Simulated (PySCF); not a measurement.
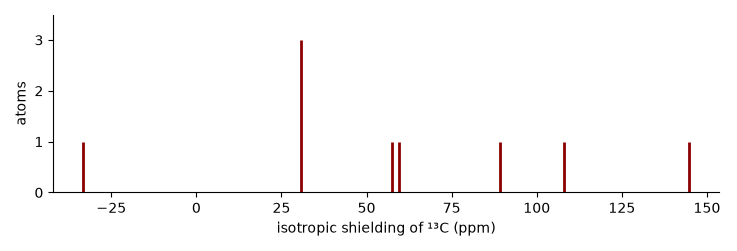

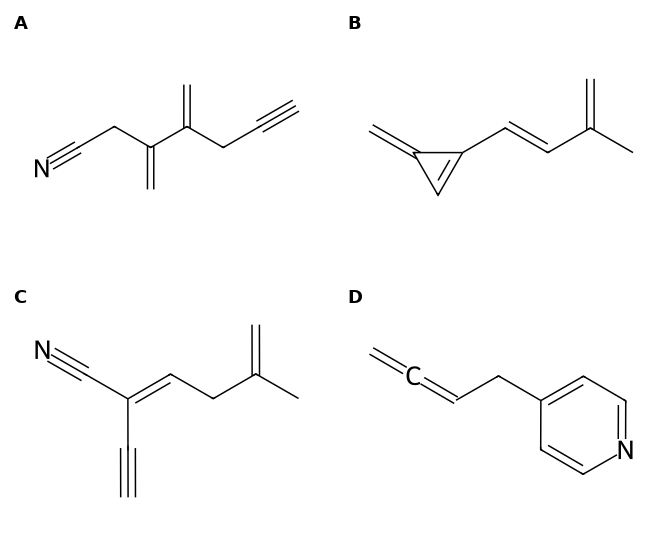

The sticks are computed shieldings of one of the molecules, for one fixed geometry (GFN2-xTB) with near-equal lines merged to their mean. Low shielding means a high chemical shift. Method: GIAO PBE0/pcSseg-1 NMR shielding, non-relativistic, gas phase (PySCF 2.14.0).

### Which molecule gives this pattern?

D, `C=C=CCc1ccncc1`. Its 9 C atoms give lines at −33.2, 30.7 (3 atoms), 57.6, 59.7, 89.2, 108.0, 144.6 ppm.

Cost: 4 timed runs behind this (PBE0/pcSseg-1 NMR shielding; inputs of 19 atoms) took 31 to 43 s of wall time each, on one thread (processor not recorded).
